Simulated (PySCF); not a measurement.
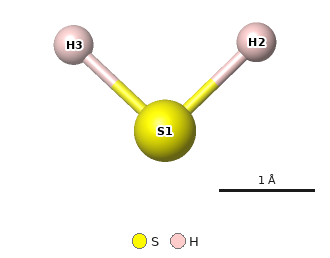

Fig. 1: The input geometry (ball-and-stick view, seen at an oblique angle; atoms are numbered from 1 in the order of the input). Bond lengths as drawn: H–S 1.34 Å.

# Excited-state calculation of H₂S

The run: excited-state calculation of H₂S, SMILES S. Method and program: CIS/def2-SVP, RHF (PySCF 2.14.0).

The geometry comes from this level: PBE0-D4/def2-TZVP.

The input (input.py)
```python
from pyscf import gto, scf, tdscf
from pyscf import df

mol = gto.M(
    atom=[
    ('S', (0.495500, -0.280600, 0.243900)),
    ('H', (0.097900, 0.997700, 0.162400)),
    ('H', (-0.593400, -0.717100, -0.406300)),
],
    max_memory=1860,
    spin=0,
    basis='def2-svp',
    verbose=3,
)

myscf = scf.RHF(mol)
myscf = myscf.density_fit(auxbasis=df.aug_etb(mol, beta=2.0))
myscf.kernel()

energy = myscf.e_tot
print('Final energy', energy)

td = tdscf.TDA(myscf)
td.nstates = 3
td.kernel()
td.analyze()
roots = td.e * 27.211386
osc = td.oscillator_strength()
print('state   eV      nm      f')
for i, (w, f) in enumerate(zip(roots, osc), 1):
    print('%3d %9.4f %8.1f %9.5f' % (i, w, 1239.842 / w, f))
```

Command:
```bash
OMP_NUM_THREADS=1 python input.py
```

Log
```
converged SCF energy = -398.567020679304
Final energy -398.567020679304
Excitation energies (eV)
[ 6.79392948  7.72139168 11.19428252]

** Singlet excitation energies and oscillator strengths **
state   eV      nm      f
  1    6.7939    182.5   0.00000
  2    7.7214    160.6   0.00237
  3   11.1943    110.8   0.30497
```

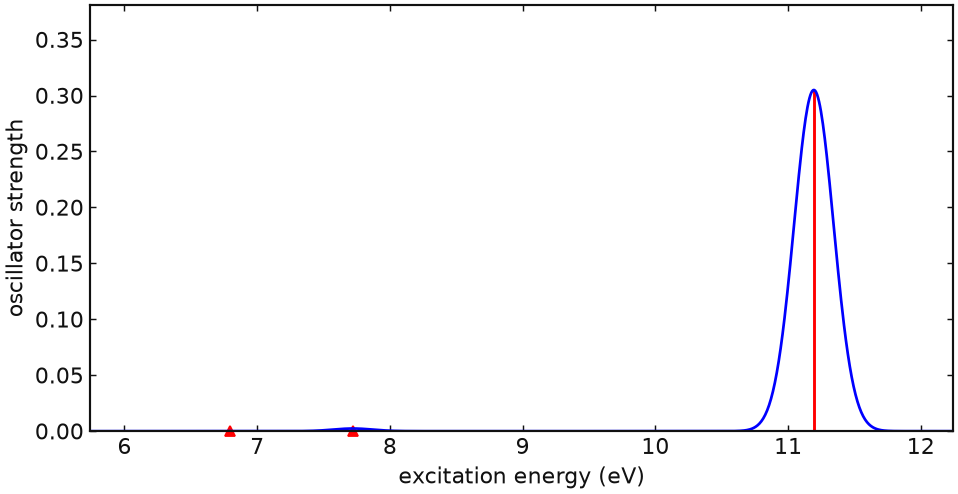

Fig. 2: Computed excitations as sticks (degenerate states added up, dark ones marked on the axis), with a Gaussian envelope of 0.35 eV full width at half maximum, scaled to the tallest. Of the 3 states the lowest lies at 6.79 eV (f = 0.000); the strongest line is at 11.19 eV, or 111 nm (f = 0.305).

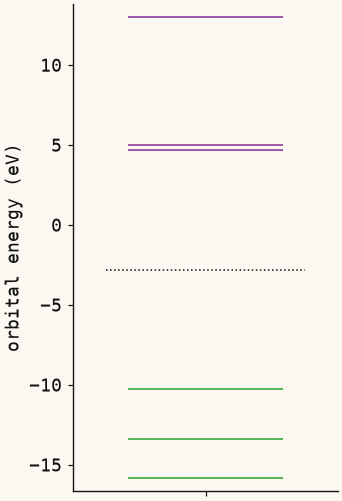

Fig. 3: Orbital energies near the frontier (SCF reference); the dotted line parts filled from empty levels, and levels within 0.02 eV of each other stand side by side. Highest filled −10.30 eV, lowest empty 4.67 eV, 14.97 eV apart.

Key numbers

- outcome: converged
- total energy: −398.567021 hartree
- basis functions: 28
- HOMO of the SCF reference: −10.30 eV
- LUMO of the SCF reference: 4.67 eV
- lowest excitation: 6.79 eV
- hardware: 1 thread of Intel Xeon (Sapphire Rapids), 64 GiB of memory available, shared host
- wall time: 0.85 s
- peak memory: 0.11 GiB
